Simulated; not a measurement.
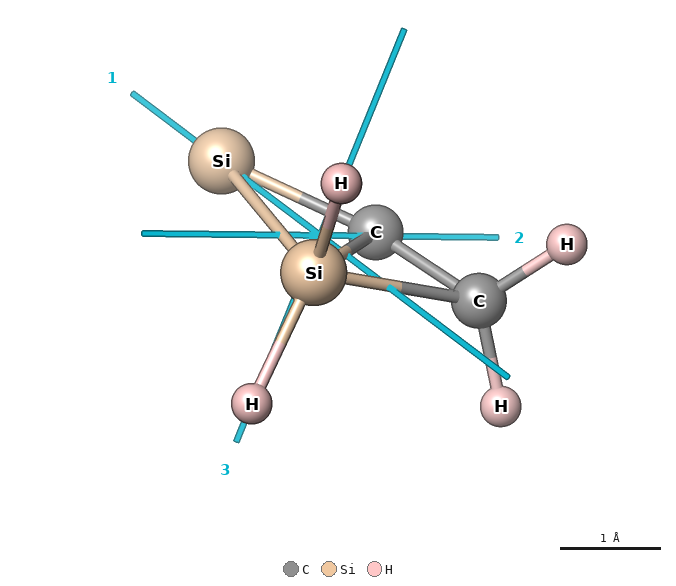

The three principal axes of inertia are drawn and numbered. Distant atoms are faded towards the background colour. The geometry was computed by an optimisation with PBE-D4/def2-SVP. No frequency run is at hand to confirm it as a minimum. Masses are those of the most abundant isotopes; constants are for the rigid equilibrium geometry.

Which line is the a axis (least moment of inertia), which b and which c?

Answer. a is line 1, b is line 2, c is line 3; the moments are 56.1, 121, 167 u Å².

What kind of rotor is it, and what are its rotational constants in cm⁻¹?

Answer. An asymmetric top (Cs): A = 0.300, B = 0.139, C = 0.101 cm⁻¹. Ray's parameter κ is −0.61, nearer the prolate limit.

Timing: the run behind this (8 atoms in its input) took 15 s of wall time on 2 threads of Arm Neoverse V1. The host was shared with other jobs. The program was a development build.
